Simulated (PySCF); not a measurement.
**CH3BrCl2Si: density, localisation and related maps**

```xyz
8

Cl    1.4168   -1.8241    0.1628
C     0.9357   -0.1360   -0.1400
Cl    1.7412    0.9433    1.0303
Si   -0.9646   -0.0048    0.0727
Br   -1.5639    1.9350   -0.7736
H     1.3173    0.1296   -1.1257
H    -1.5925   -1.0346   -0.7379
H    -1.2808    0.0011    1.4869
```

Geometry: GFN2-xTB.

The calculation used CAM-B3LYP/def2-SVPD, SCF density, gas phase in PySCF 2.14.0.

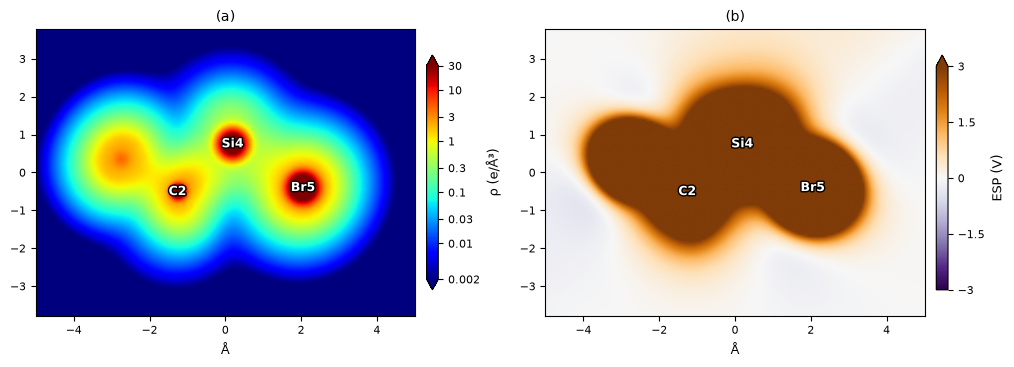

Figure 1. (a) total electron density; (b) molecular electrostatic potential on the plane of atoms C2, Si4 and Br5.

Describe what can be read from this map.

Answer.
- Atoms in the plane: C, Si and Br.
- C–Si (1.92 Å): the density is about 0.94 e/Å³ at the midpoint.
- Si–Br (2.20 Å): the density is about 0.8 e/Å³ at the midpoint.
- In this plane, outside the dense part of the molecule, the potential is most negative (−0.4 V) near Cl1, which lies off the plane.

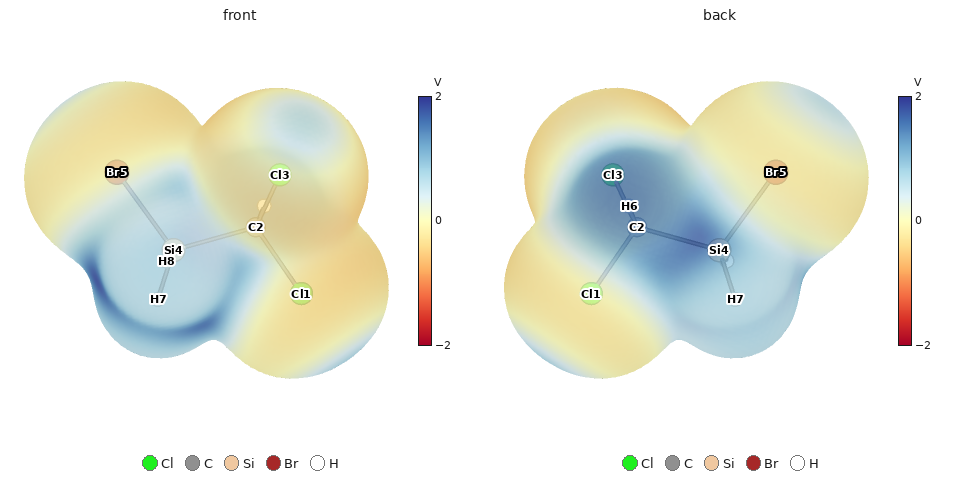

Figure 2. The electrostatic potential painted on the density surface at 0.002 e/bohr³, seen from the front and from behind; red is negative and blue positive.

Which sites attract a positive test charge, and which a negative one?

Answer. A positive charge is drawn to the negative regions and a negative charge to the positive ones. The most negative region (about −0.5 V) lies over Cl1 and Cl3, the most positive (about +1.7 V) over Si4. Cl1 shows a σ-hole: about +0.7 V at the tip opposite its bond, against about −0.2 V on its flanks. Cl3 shows a σ-hole: about +0.6 V at the tip opposite its bond, against about −0.3 V on its flanks. Br5 shows a σ-hole: about +0.6 V at the tip opposite its bond, against about −0.2 V on its flanks.

What dipole moment does the calculation give?

Answer. Its dipole moment is 1.14 D.

The TDDFT CAM-B3LYP/def2-SVPD run behind this (8 atoms in its input) took 32 s of wall time on one thread of Arm Neoverse V1, with a peak memory of 0.7 GiB. The host was shared with other jobs.
